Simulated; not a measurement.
Input

```
crystal:
  periodic: [false, false, false]
  atoms:
    - {symbol: C, position_ang: [0.580270, -0.258290, -3.037480]}
    - {symbol: C, position_ang: [0.330237, -1.487923, -2.877119]}
    - {symbol: Al, position_ang: [-1.218809, -0.884970, -4.129426]}
    - {symbol: Se, position_ang: [-0.692869, -3.012250, -3.179101]}
    - {symbol: H, position_ang: [1.086319, 0.706828, -2.945755]}
basis:
  gaussian: {orbitals: def2-TZVPD}
total_charge: 1
magnetization: {spin_polarized: true, initial_magnetization: 1}
hamiltonian: {xc: {name: PBE0}}
output: {forces: true, orbitals: {seedname: orbitals}}
```

Command:

```sh
dft run input.yaml --threads 1 --pin off --max-ram 2610MiB --events-out events.jsonl --progress --plain --runs-dir runs
```

Geometry: PBE-D3(BJ)/def2-SVP.

The calculation used isolated molecule in a Gaussian basis; Kohn-Sham density functional theory, functional PBE0.

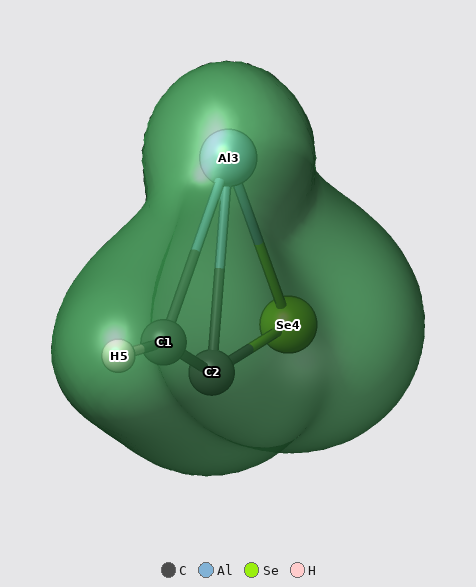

C₂HAlSe (SMILES [CH]1[C]2=[Se+][Al]12) (charge +1, doublet). Isosurface of the total electron density at 0.2 e/Å³ (green), seen at an oblique angle.

Which contacts does the surface bridge?

Answer. At this value the surface is in one piece. It bridges the sampled C–C (1.27 Å), C–Se (1.86 Å), C–Al (2.08 Å) and Al–Se (2.39 Å) contacts, where the density stays above the isovalue. On the grid the lowest density along these lines, outside the cores, is 2.5 e/Å³ (C–C, 1.27 Å), 1 e/Å³ (C–Se, 1.86 Å), 0.37 e/Å³ (C–Al, 2.08 Å) and 0.39 e/Å³ (Al–Se, 2.39 Å).

The run behind this (5 atoms in its input) took 57 s of wall time on one thread of AMD EPYC (Zen 3). The host was shared, so the time is rough. The program was a development build.
